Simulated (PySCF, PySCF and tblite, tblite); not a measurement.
# ethyl 3,3,3-trifluoropropionate (C5H7F3O2): a path driven as rotation about a bond, and NMR exchange

Aim: the barrier and rate of rotation about a bond in ethyl 3,3,3-trifluoropropionate (C5H7F3O2) (`CCOC(=O)CC(F)(F)F`), and what it does to NMR lines.

Computed with tblite 0.8.0 (tight binding) and PySCF 2.14.0 (DFT, with response routines of our own); each step states its level. Atoms count from 0 throughout.

### 1 The molecule as given

17 atoms, charge 0, multiplicity 1; geometry from: force field or distance geometry start.

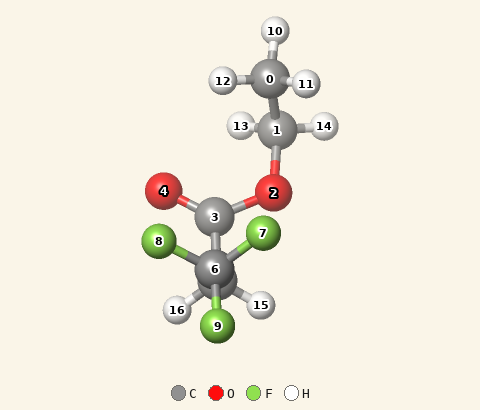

The starting geometry (carbon grey, oxygen red, fluorine green, hydrogen white), atoms numbered.

### 2 GFN2-xTB relaxation, start minimum

What the job is given:

```
{"job": {"xc": "GFN2-xTB", "basis": "xTB", "kind": "relax"}, "charge": 0, "multiplicity": 1}
C     -2.105700     1.176400     0.070200
C     -1.755400     0.082500    -0.916600
O     -0.316000    -0.100000    -0.942500
C      0.198600    -0.922900    -0.016700
O     -0.443900    -1.548100     0.837900
C      1.673900    -1.007100    -0.145300
C      2.261800     0.069800     0.714000
F      1.862300     1.303000     0.346700
F      1.961500    -0.099100     2.022200
F      3.608800     0.047400     0.624700
H     -3.195500     1.359900     0.064700
H     -1.600800     2.105900    -0.185800
H     -1.813500     0.919100     1.099100
H     -2.255500    -0.862100    -0.665100
H     -2.068800     0.370900    -1.914200
H      1.966200    -0.886900    -1.179500
H      2.014900    -1.996500     0.176000
```

On the command line:

```console
$ OMP_NUM_THREADS=1 python ens_run.py task.json out
```

The driver reads the study from task.json and runs its stages one after another.

Output:

```text
step      E/eV     max force
  0    -996.57527    3.265
  1    -996.62846    3.890
  2    -996.71648    0.511
  3    -996.73127    0.338
  4    -996.74991    0.179
  5    -996.75205    0.154
  6    -996.75493    0.098
  7    -996.75596    0.082
  8    -996.75699    0.064
  9    -996.75748    0.049
 10    -996.75783    0.052
 11    -996.75813    0.049
 12    -996.75849    0.046
 13    -996.75887    0.040
 14    -996.75916    0.037
 15    -996.75933    0.028
 16    -996.75946    0.027
 17    -996.75958    0.030
 18    -996.75972    0.030
 19    -996.75985    0.030
 20    -996.75998    0.034
 21    -996.76009    0.036
 22    -996.76020    0.026
 23    -996.76028    0.023
 24    -996.76034    0.016
 25    -996.76037    0.015
 26    -996.76040    0.014
 27    -996.76043    0.013
 28    -996.76045    0.014
 29    -996.76048    0.014
 30    -996.76052    0.015
 31    -996.76057    0.019
 32    -996.76064    0.027
 33    -996.76076    0.027
 34    -996.76089    0.026
 35    -996.76101    0.027
 36    -996.76112    0.022
 37    -996.76122    0.025
 38    -996.76132    0.022
 39    -996.76139    0.017
 40    -996.76143    0.013
 41    -996.76146    0.014
 42    -996.76149    0.017
 43    -996.76154    0.014
 44    -996.76158    0.013
 45    -996.76160    0.009
 46    -996.76162    0.009
 47    -996.76163    0.009
 48    -996.76165    0.012
 49    -996.76167    0.012
 50    -996.76168    0.009
 51    -996.76169    0.009
 52    -996.76171    0.010
 53    -996.76172    0.012
 54    -996.76174    0.010
 55    -996.76176    0.010
 56    -996.76178    0.012
 57    -996.76181    0.014
 58    -996.76185    0.015
 59    -996.76188    0.015
 60    -996.76191    0.012
 61    -996.76195    0.014
 62    -996.76198    0.016
 63    -996.76201    0.015
 64    -996.76205    0.015
 65    -996.76208    0.019
 66    -996.76211    0.020
 67    -996.76215    0.019
 68    -996.76220    0.021
 69    -996.76225    0.019
 70    -996.76231    0.027
 71    -996.76236    0.029
 72    -996.76240    0.016
 73    -996.76244    0.018
 74    -996.76247    0.018
 75    -996.76250    0.016
 76    -996.76253    0.016
 77    -996.76256    0.013
 78    -996.76259    0.017
 79    -996.76262    0.014
 80    -996.76264    0.009
 81    -996.76265    0.007
 82    -996.76266    0.007
 83    -996.76266    0.007
 84    -996.76267    0.006
 85    -996.76268    0.006
 86    -996.76268    0.007
 87    -996.76269    0.009
 88    -996.76271    0.013
 89    -996.76275    0.017
 90    -996.76280    0.020
 91    -996.76285    0.019
 92    -996.76291    0.024
 93    -996.76298    0.026
 94    -996.76306    0.022
 95    -996.76314    0.018
 96    -996.76322    0.018
 97    -996.76330    0.020
 98    -996.76339    0.021
 99    -996.76339    0.049
100    -996.76349    0.014
101    -996.76352    0.012
102    -996.76356    0.010
103    -996.76356    0.007
104    -996.76357    0.006
105    -996.76358    0.005
106    -996.76358    0.005
107    -996.76359    0.004
108    -996.76359    0.005
109    -996.76359    0.005
110    -996.76360    0.009
111    -996.76361    0.010
112    -996.76362    0.009
113    -996.76363    0.009
114    -996.76365    0.009
115    -996.76366    0.010
116    -996.76368    0.013
117    -996.76370    0.012
118    -996.76373    0.012
119    -996.76376    0.012
120    -996.76378    0.010
121    -996.76379    0.010
122    -996.76380    0.005
123    -996.76381    0.004
124    -996.76381    0.004
125    -996.76381    0.005
126    -996.76381    0.005
127    -996.76382    0.002
```

The energy fell by 0.189 eV, and the atoms moved 0.18 Å (root mean square).

### 3 Relaxed scan, rotation

What the job is given:

```
{"job": {"xc": "GFN2-xTB", "basis": "xTB", "coordinate": [["t", [4, 3, 2, 1], 0.5], ["t", [5, 3, 2, 1], 0.5]], "kind": "drive"}, "charge": 0, "multiplicity": 1}
C     -2.104666     1.142628     0.164242
C     -1.727507     0.142325    -0.917260
O     -0.316981    -0.114288    -0.907135
C      0.134926    -1.005702    -0.039644
O     -0.532599    -1.680346     0.690555
C      1.664974    -1.066137    -0.097668
C      2.255717     0.129592     0.627996
F      1.919163     1.296435     0.065722
F      1.871705     0.196114     1.907942
F      3.597513     0.084775     0.633568
H     -3.161431     1.380151     0.087039
H     -1.523981     2.054427     0.048557
H     -1.909462     0.721989     1.147742
H     -2.259043    -0.803157    -0.770978
H     -1.931207     0.538803    -1.913291
H      2.003216    -1.031661    -1.133684
H      2.012666    -1.973917     0.396388
```

Output:

```text
point  coordinate     E/eV
  0    -71.100     -996.72870
  1    -56.700     -996.62871
  2    -42.200     -996.47383
  3    -27.500     -996.25603
  4    -12.300     -996.02381
  5      4.700     -995.95124
  6     20.200     -996.11574
  7     35.100     -996.23271
  8     50.000     -996.30316
  9     64.800     -996.34295
 10     79.500     -996.35728
 11     94.400     -996.34840
```

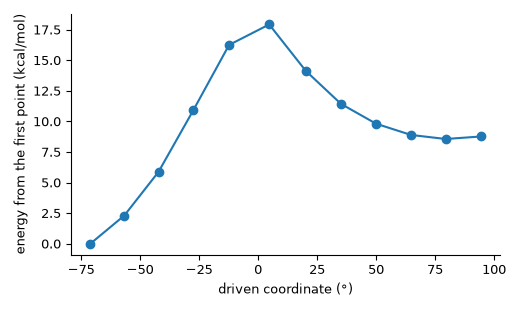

Energy along the scan.

### 4 Nudged elastic band, leg 1

The job, as its differences from that of step 3:

```diff
@@ -1,2 +1,2 @@
-{"job": {"xc": "GFN2-xTB", "basis": "xTB", "coordinate": [["t", [4, 3, 2, 1], 0.5], ["t", [5, 3, 2, 1], 0.5]], "kind": "drive"}, "charge": 0, "multiplicity": 1}
+{"job": {"xc": "GFN2-xTB", "basis": "xTB", "kind": "neb"}, "charge": 0, "multiplicity": 1}
 C     -2.104666     1.142628     0.164242
```

Output:

```text
image   E - E0 / eV
  0       0.0000
  1       0.0362
  2       0.2991
  3       0.8113
  4       0.5203
  5       0.4380
  6       0.4012
```

The run did not converge, so its numbers are no properties of the molecule.

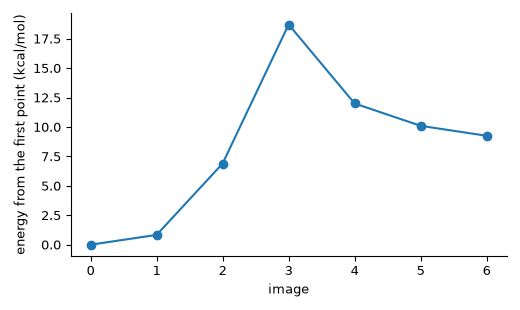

Energy along the band.

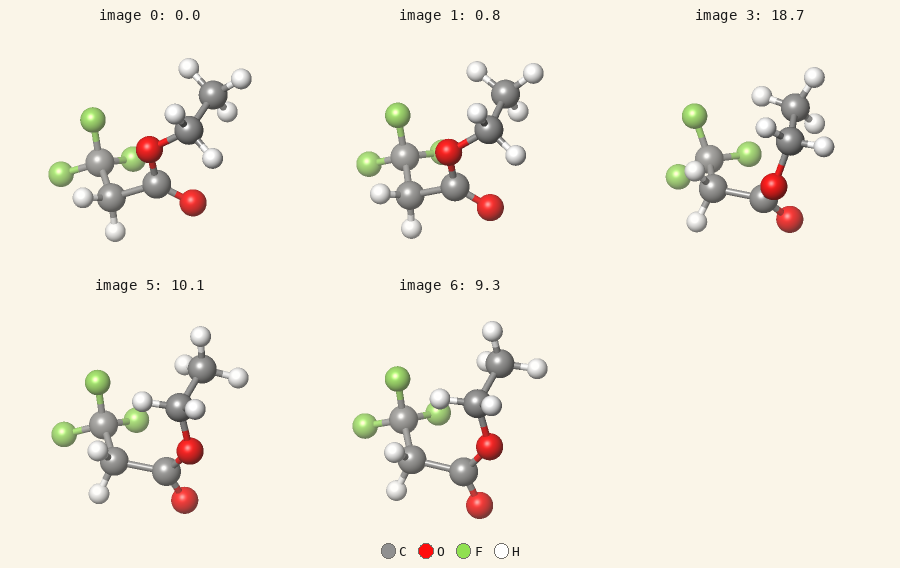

Images along the band, with energies in kcal/mol.

### 5 Saddle search, leg 1

What the job is given:

```
{"job": {"xc": "GFN2-xTB", "basis": "xTB", "kind": "saddle"}, "charge": 0, "multiplicity": 1}
C     -1.619804     1.004096     0.154603
C     -1.746903    -0.024241    -0.955910
O     -0.905469    -1.185749    -0.822319
C      0.044283    -1.282716     0.128335
O     -0.120991    -1.855973     1.157560
C      1.410406    -0.710436    -0.298641
C      1.999310     0.244606     0.735940
F      2.011143     1.508209     0.271381
F      1.326310     0.284196     1.887665
F      3.268469    -0.050986     1.044702
H     -2.430997     1.720695     0.054125
H     -0.680561     1.548626     0.094454
H     -1.696983     0.532183     1.130820
H     -2.766427    -0.418913    -0.988840
H     -1.509720     0.429973    -1.925245
H      1.324936    -0.188457    -1.252991
H      2.093000    -1.555113    -0.415638
```

Output:

```text
step      E/eV     max force
  0    -995.95124   0.1074
  1    -995.96214   0.0708
  2    -995.97533   0.1905
  3    -995.96545   0.0720
  4    -995.97011   0.0937
  5    -995.97645   0.1143
  6    -995.98791   0.1257
  7    -996.00144   0.1449
  8    -996.01600   0.1577
  9    -996.02584   0.1674
 10    -996.03862   0.1856
 11    -996.04915   0.1608
 12    -996.06563   0.1703
 13    -996.08776   0.2132
 14    -996.10652   0.2175
 15    -996.11580   0.1646
 16    -996.13986   0.1490
 17    -996.17931   0.1731
 18    -996.21730   0.4404
 19    -996.19557   0.1664
 20    -996.21431   0.1456
 21    -996.23378   0.1144
 22    -996.25207   0.1808
 23    -996.26941   0.1824
 24    -996.27736   0.3227
 25    -996.27589   0.2314
 26    -996.28075   0.1480
 27    -996.28581   0.1009
 28    -996.29153   0.1338
 29    -996.29627   0.1559
 30    -996.30035   0.1852
 31    -996.30509   0.1390
 32    -996.30939   0.1490
 33    -996.31408   0.0803
 34    -996.31542   0.1586
 35    -996.31621   0.0337
 36    -996.31808   0.0310
 37    -996.31837   0.1279
 38    -996.31782   0.0225
 39    -996.31717   0.0561
 40    -996.31756   0.0136
 41    -996.31743   0.0109
 42    -996.31719   0.0314
 43    -996.31732   0.0102
 44    -996.31720   0.0139
 45    -996.31709   0.0171
 46    -996.31703   0.0139
 47    -996.31698   0.0228
 48    -996.31696   0.0289
 49    -996.31696   0.0308
 50    -996.31700   0.0318
 51    -996.31716   0.0245
 52    -996.31734   0.0456
 53    -996.31756   0.0491
 54    -996.31767   0.0081
 55    -996.31729   0.0973
 56    -996.31772   0.0032
lowest wavenumbers (cm-1): -57.5 42.4 72.2 110.5 136.9 179.2
```

Point group C1; 1 imaginary mode, 58i cm⁻¹, carried by F7, C1, F9, C5. It was not shown to link both ends.

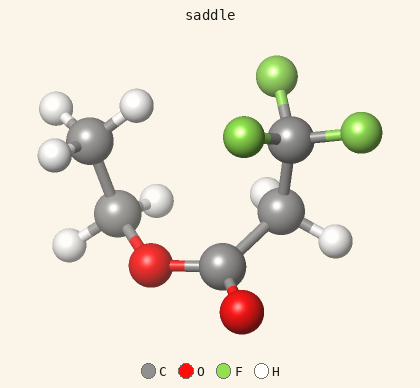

The saddle point.

### 6 Saddle search, leg 1

What the job is given:

```
{"job": {"xc": "GFN2-xTB", "basis": "xTB", "kind": "saddle"}, "charge": 0, "multiplicity": 1}
C     -1.537728     1.017142     0.102507
C     -1.763100    -0.056248    -0.949005
O     -0.897041    -1.200575    -0.836679
C      0.039817    -1.315802     0.124284
O     -0.124017    -1.938378     1.126163
C      1.408037    -0.719062    -0.261271
C      1.932716     0.293780     0.751632
F      1.879928     1.546062     0.258110
F      1.255742     0.324115     1.901043
F      3.215727     0.073691     1.065236
H     -2.359313     1.727087     0.059741
H     -0.612166     1.560964    -0.069005
H     -1.513870     0.579433     1.098605
H     -2.782268    -0.448935    -0.872725
H     -1.615910     0.349002    -1.956351
H      1.355690    -0.243212    -1.241184
H      2.117754    -1.549063    -0.301100
```

Output:

```text
step      E/eV     max force
  0    -995.95254   0.0135
  1    -995.95502   0.1499
  2    -995.95412   0.0444
  3    -995.95318   0.0117
  4    -995.95406   0.0165
  5    -995.95477   0.0255
  6    -995.95539   0.0192
  7    -995.95622   0.0311
  8    -995.95710   0.0382
  9    -995.95806   0.0397
 10    -995.95911   0.0397
 11    -995.96028   0.0318
 12    -995.96199   0.0521
 13    -995.96390   0.0640
 14    -995.96615   0.0654
 15    -995.96871   0.0654
 16    -995.97268   0.0739
 17    -995.97702   0.1118
 18    -995.98222   0.1133
 19    -995.98875   0.0958
 20    -995.99870   0.1400
 21    -996.01030   0.1329
 22    -996.02410   0.2041
 23    -996.04112   0.2694
 24    -996.05240   0.3227
 25    -996.05249   0.5875
 26    -996.06182   0.1258
 27    -996.07125   0.0693
 28    -996.08127   0.1573
 29    -996.07565   0.0251
 30    -996.08031   0.0798
 31    -996.07785   0.0229
 32    -996.08067   0.0254
 33    -996.08338   0.0260
 34    -996.08599   0.0256
 35    -996.08946   0.0277
 36    -996.09276   0.0248
 37    -996.09692   0.0385
 38    -996.10072   0.0444
 39    -996.10421   0.0437
 40    -996.10846   0.0669
 41    -996.11251   0.0483
 42    -996.11646   0.1213
 43    -996.11462   0.0238
 44    -996.11713   0.0434
 45    -996.11946   0.0515
 46    -996.12182   0.0335
 47    -996.12432   0.0815
 48    -996.12303   0.0156
 49    -996.12452   0.0282
 50    -996.12589   0.0333
 51    -996.12731   0.0201
 52    -996.12873   0.0526
 53    -996.12803   0.0084
 54    -996.12884   0.0166
 55    -996.12947   0.0233
 56    -996.12990   0.0170
 57    -996.13026   0.0377
 58    -996.13042   0.0204
 59    -996.13045   0.0202
 60    -996.13046   0.0058
 61    -996.13047   0.0000
lowest wavenumbers (cm-1): -124.2 24.3 46.1 75.3 126.4 163.8
```

Point group C1; 1 imaginary mode, 124i cm⁻¹, carried by O2, O4, C0. It was not shown to link both ends.

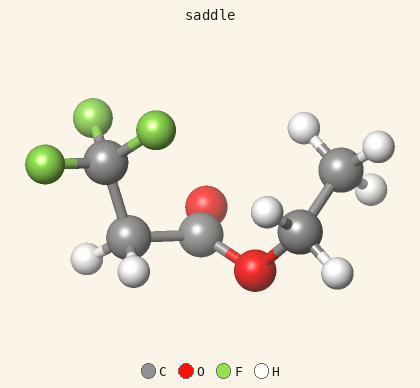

The saddle point.

### 7 Shieldings, start: BP86/pcSseg-1

What the job is given:

```
{"job": {"kind": "nmr", "xc": "BP86", "basis": "pcSseg-1", "pop": false}, "charge": 0, "multiplicity": 1}
C     -2.104666     1.142628     0.164242
C     -1.727507     0.142325    -0.917260
O     -0.316981    -0.114288    -0.907135
C      0.134926    -1.005702    -0.039644
O     -0.532599    -1.680346     0.690555
C      1.664974    -1.066137    -0.097668
C      2.255717     0.129592     0.627996
F      1.919163     1.296435     0.065722
F      1.871705     0.196114     1.907942
F      3.597513     0.084775     0.633568
H     -3.161431     1.380151     0.087039
H     -1.523981     2.054427     0.048557
H     -1.909462     0.721989     1.147742
H     -2.259043    -0.803157    -0.770978
H     -1.931207     0.538803    -1.913291
H      2.003216    -1.031661    -1.133684
H      2.012666    -1.973917     0.396388
```

Output:

```text
coarse grid: 15200 points
cycle   1  E = -644.2608771235  dE =  1.508e+00  |g| = 1.329e+00  |ddm| = 3.619e+00
cycle   2  E = -643.0544155791  dE =  1.206e+00  |g| = 2.877e+00  |ddm| = 2.748e+00
cycle   3  E = -644.4820352501  dE = -1.428e+00  |g| = 6.554e-01  |ddm| = 2.303e+00
cycle   4  E = -644.5619192294  dE = -7.988e-02  |g| = 1.984e-01  |ddm| = 5.381e-01
cycle   5  E = -644.5672847947  dE = -5.366e-03  |g| = 8.581e-02  |ddm| = 1.527e-01
cycle   6  E = -644.5688117711  dE = -1.527e-03  |g| = 1.626e-02  |ddm| = 6.269e-02
cycle   7  E = -644.5688594447  dE = -4.767e-05  |g| = 6.214e-03  |ddm| = 1.326e-02
cycle   8  E = -644.5688662903  dE = -6.846e-06  |g| = 1.623e-03  |ddm| = 4.572e-03
final grid: 150872 points
cycle   9  E = -644.7035638640  dE = -7.414e-05  |g| = 1.101e-02  |ddm| = 3.182e-02
cycle  10  E = -644.7034941090  dE =  6.976e-05  |g| = 2.203e-02  |ddm| = 2.032e-02
cycle  11  E = -644.7035830985  dE = -8.899e-05  |g| = 4.170e-03  |ddm| = 1.496e-02
cycle  12  E = -644.7035863109  dE = -3.212e-06  |g| = 8.755e-04  |ddm| = 2.817e-03
cycle  13  E = -644.7035864295  dE = -1.186e-07  |g| = 3.178e-04  |ddm| = 6.938e-04
cycle  14  E = -644.7035864513  dE = -2.185e-08  |g| = 4.490e-05  |ddm| = 2.630e-04
cycle  15  E = -644.7035864518  dE = -4.234e-10  |g| = 1.696e-05  |ddm| = 5.128e-05
converged SCF energy = -644.7035864518

GIAO shielding tensors (ppm)
atom      isotropic    diamagn.    paramagn.     s11        s22        s33       span
  0 C      165.969     249.854     -83.885    145.246    171.003    181.657     36.411
  1 C      115.913     246.055    -130.141     72.352    113.954    161.434     89.082
  2 O       97.703     405.079    -307.376    -64.785    145.947    211.947    276.732
  3 C       16.059     253.762    -237.703    -80.531     60.435     68.273    148.804
  4 O     -109.096     404.177    -513.273   -388.593   -220.824    282.129    670.722
  5 C      134.091     252.694    -118.602    118.083    132.072    152.119     34.037
  6 C       43.023     241.422    -198.399     39.826     43.605     45.638      5.812
  7 F      233.206     478.988    -245.782    151.132    236.473    312.013    160.881
  8 F      234.196     476.599    -242.402    152.187    236.352    314.050    161.863
  9 F      227.412     468.182    -240.771    142.958    217.698    321.579    178.621
 10 H       30.816      28.037       2.779     26.830     27.694     37.925     11.095
 11 H       30.360      31.423      -1.064     26.634     29.198     35.247      8.613
 12 H       29.974      32.193      -2.219     26.104     29.971     33.846      7.742
 13 H       26.573      30.504      -3.932     22.625     26.497     30.595      7.970
 14 H       27.730      29.667      -1.937     22.601     27.770     32.818     10.218
 15 H       28.508      29.616      -1.108     25.866     28.220     31.436      5.570
 16 H       28.776      28.475       0.302     25.542     28.383     32.403      6.861
```

Run time: 50 s. Hardware: 1 thread of Arm Neoverse V1, shared host; peak memory 0.74 GiB.

Key values: HOMO -6.84 eV, LUMO -1.36 eV; dipole 2.39 D.

### 8 Shieldings, saddle of leg 1: BP86/pcSseg-1

What the job is given:

```
{"job": {"kind": "nmr", "xc": "BP86", "basis": "pcSseg-1", "pop": false}, "charge": 0, "multiplicity": 1}
C     -2.136777     0.923300     0.222185
C     -1.431734     0.232276    -0.932945
O     -0.910189    -1.054415    -0.570819
C      0.032104    -1.123348     0.395563
O     -0.210888    -1.314589     1.545343
C      1.471907    -1.029430    -0.143170
C      2.163925     0.209984     0.394607
F      1.498516     1.334885     0.078397
F      2.302617     0.205048     1.719209
F      3.394578     0.347542    -0.123882
H     -2.605981     1.834365    -0.138092
H     -1.430583     1.180805     1.008154
H     -2.898337     0.270368     0.640430
H     -2.129925     0.007107    -1.741061
H     -0.620411     0.860704    -1.321201
H      1.474523    -0.986273    -1.232900
H      2.036656    -1.898329     0.200183
```

Output:

```text
coarse grid: 15200 points
cycle   1  E = -644.2229069492  dE =  1.507e+00  |g| = 1.357e+00  |ddm| = 3.615e+00
cycle   2  E = -642.9177985714  dE =  1.305e+00  |g| = 2.970e+00  |ddm| = 2.926e+00
cycle   3  E = -644.4768406320  dE = -1.559e+00  |g| = 5.772e-01  |ddm| = 2.408e+00
cycle   4  E = -644.5386168710  dE = -6.178e-02  |g| = 2.043e-01  |ddm| = 5.195e-01
cycle   5  E = -644.5443359726  dE = -5.719e-03  |g| = 8.657e-02  |ddm| = 1.675e-01
cycle   6  E = -644.5458613379  dE = -1.525e-03  |g| = 1.624e-02  |ddm| = 6.694e-02
cycle   7  E = -644.5459106352  dE = -4.930e-05  |g| = 5.736e-03  |ddm| = 1.358e-02
cycle   8  E = -644.5459163258  dE = -5.691e-06  |g| = 1.666e-03  |ddm| = 4.373e-03
final grid: 150872 points
cycle   9  E = -644.6812473520  dE = -8.000e-05  |g| = 1.046e-02  |ddm| = 2.890e-02
cycle  10  E = -644.6811647258  dE =  8.263e-05  |g| = 2.316e-02  |ddm| = 2.068e-02
cycle  11  E = -644.6812640344  dE = -9.931e-05  |g| = 4.583e-03  |ddm| = 1.586e-02
cycle  12  E = -644.6812680398  dE = -4.005e-06  |g| = 7.266e-04  |ddm| = 3.056e-03
cycle  13  E = -644.6812681137  dE = -7.386e-08  |g| = 3.329e-04  |ddm| = 7.359e-04
cycle  14  E = -644.6812681365  dE = -2.283e-08  |g| = 4.189e-05  |ddm| = 2.642e-04
cycle  15  E = -644.6812681368  dE = -3.147e-10  |g| = 1.834e-05  |ddm| = 4.617e-05
converged SCF energy = -644.6812681368

GIAO shielding tensors (ppm)
atom      isotropic    diamagn.    paramagn.     s11        s22        s33       span
  0 C      163.341     250.119     -86.778    148.850    162.566    178.607     29.757
  1 C      110.017     247.016    -136.998     70.579    100.356    159.117     88.538
  2 O      122.915     404.259    -281.344     15.791    123.582    229.373    213.582
  3 C        8.554     252.445    -243.891    -88.728     53.266     61.123    149.850
  4 O     -219.665     403.499    -623.165   -555.930   -360.640    257.574    813.504
  5 C      133.175     255.158    -121.983    116.259    129.644    153.623     37.364
  6 C       43.684     241.748    -198.064     39.542     44.146     47.364      7.822
  7 F      234.231     480.017    -245.786    155.258    223.902    323.534    168.276
  8 F      234.173     473.381    -239.208    152.216    241.160    309.143    156.927
  9 F      226.931     469.408    -242.476    143.912    216.965    319.916    176.004
 10 H       30.742      28.773       1.969     27.260     27.647     37.319     10.059
 11 H       30.137      32.885      -2.748     26.215     30.655     33.540      7.326
 12 H       30.049      29.667       0.382     26.771     27.829     35.546      8.775
 13 H       27.307      29.417      -2.110     23.007     27.153     31.762      8.755
 14 H       26.946      32.837      -5.891     23.837     27.641     29.360      5.524
 15 H       28.444      31.602      -3.158     25.198     29.370     30.763      5.565
 16 H       28.400      27.962       0.438     25.729     27.567     31.906      6.177
```

It took 50 s on 1 thread of Arm Neoverse V1, shared host; peak memory 0.75 GiB.

In short: HOMO -6.80 eV, LUMO -2.13 eV; dipole 2.69 D.

(Part 1 of 2 ends here.)
